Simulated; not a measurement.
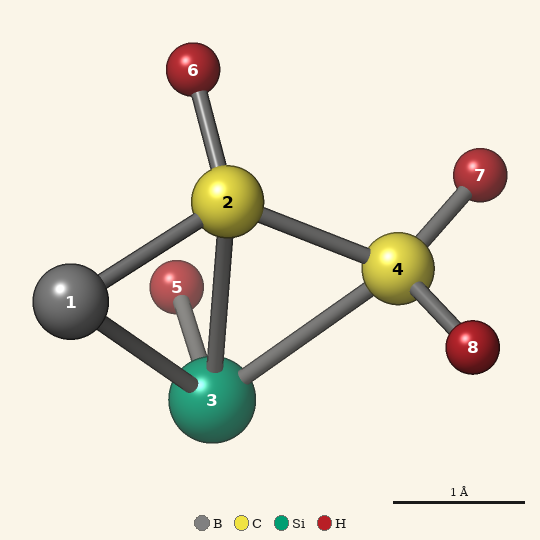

Orthographic view. Depth is shown by fading: the farther an atom, the more it takes the colour of the background. The species has charge −1 and is a spin singlet. Computed geometry: PBE0-D4/def2-TZVPD optimisation. No frequency run is at hand to confirm it as a minimum.

List the bonded neighbours of every atom.

B1: C2, Si3
C2: B1, Si3, C4, H6
Si3: B1, C2, C4, H5
C4: C2, Si3, H7, H8
H5: Si3
H6: C2
H7: C4
H8: C4

Timing: the PBE0-D4/def2-TZVPD run behind this (8 atoms in its input) took 19 s of wall time on 2 threads of Intel Xeon 6975P-C. The host was shared with other jobs. The program was a development build.
